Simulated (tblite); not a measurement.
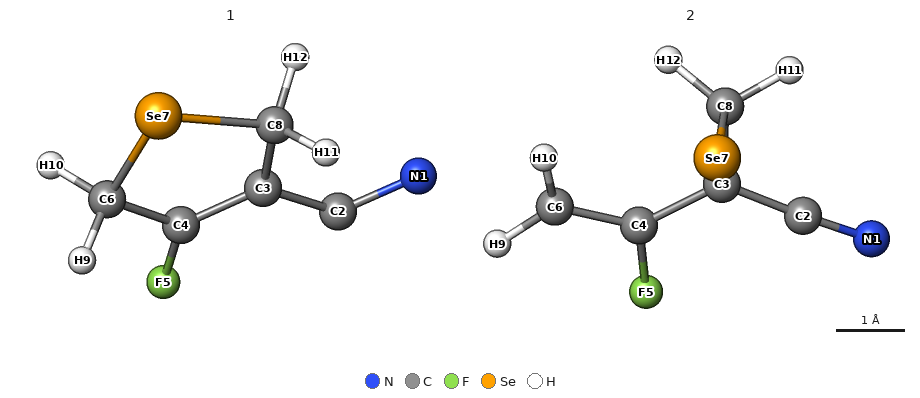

Two geometries of C5H4FNSe (charge −1, multiplicity 2), drawn at one scale. One is the start of a relaxation, the other its converged end. Style: ball-and-stick. Shown from a free direction.

The calculation used tblite, GFN2-xTB geometry optimisation, gas phase. 

Q: Which of the two is the end point?

A: Structure 2 is the relaxed one. Se7 moves most after the best rigid fit: 1.82 Å. Largest moves by element: Se 1.82 Å, H 1.56 Å, N 0.93 Å, C 0.58 Å, F 0.37 Å. Near-neighbour distances that change, for instance: C6–Se7 1.941 → 3.678 Å, C4–Se7 2.788 → 3.492 Å, C4–C6 1.496 → 1.345 Å, N1–C2 1.305 → 1.158 Å. Bonds break, among them: C6–Se7 (1.94 → 3.68 Å). Bond angles that change, for instance: N1–C2–C3 120.7° → 176.9°, C4–C6–H9 109.5° → 120.6°, C3–C4–C6 117.8° → 128.4°. Groups turn about C3–C8 by about 80°. Over 114 geometry steps the energy falls by 2.762 eV.

The GFN2-xTB geometry optimisation behind this (12 atoms in its input) took 0.81 s (wall time) on one thread of Arm Neoverse V1, with a peak memory of 0.18 GiB. The host was shared with other jobs, which can slow a run.
